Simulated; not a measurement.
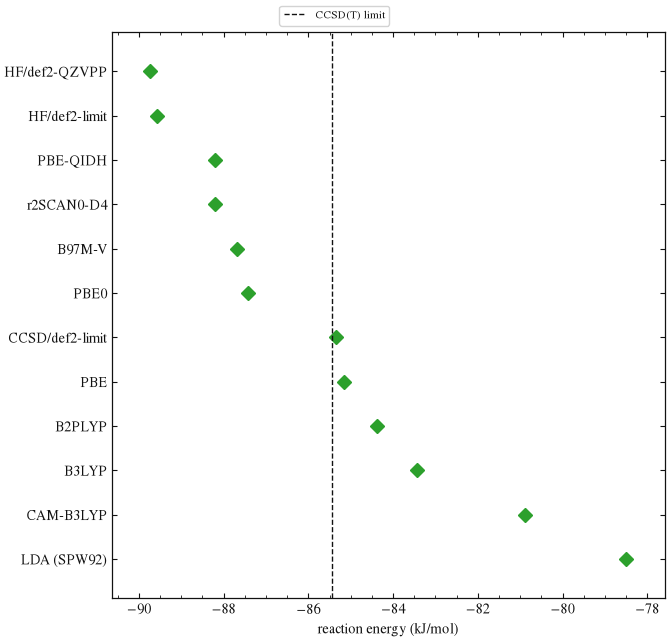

Electronic reaction energy of C₂H₉AlN₂ (C[N](C)[AlH][NH2]) + HCl (Cl) → C₂H₇AlClN (C[N](C)[AlH][Cl]) + NH₃ (N) (SMILES in brackets) at several levels (functionals in def2-TZVPP unless a basis is named), isolated molecules at PBE0-D4 triple-zeta geometries, minima by their frequencies, no zero-point or thermal terms. The line is frozen-core CCSD(T) at the basis limit (MP2 extrapolated from triple and quadruple zeta, plus CCSD(T) less MP2 in a smaller set). PBE-QIDH and B2PLYP hold a correlation term that converges slowly with the basis, so part of the distance to the limit is basis error. No dispersion term is added to PBE-QIDH, PBE0, PBE, B2PLYP, B3LYP and CAM-B3LYP.

Q: Which level comes closest to the line (CCSD(T) limit), and which misses most?

A: Closest CCSD/def2-limit (−85.3 kJ/mol), against −85.4 kJ/mol; farthest LDA (SPW92) (−78.5 kJ/mol).

Q: What do zero-point energy and temperature add?

A: Zero-point change 10.7 kJ/mol; at 298.15 K and 1 bar the CCSD(T) limit plus thermal terms gives an enthalpy of reaction of −75.5 and a free energy of −75.4 kJ/mol (harmonic PBE0-D4 modes, ideal gas).

Known limits of this run: one conformer of each flexible molecule.
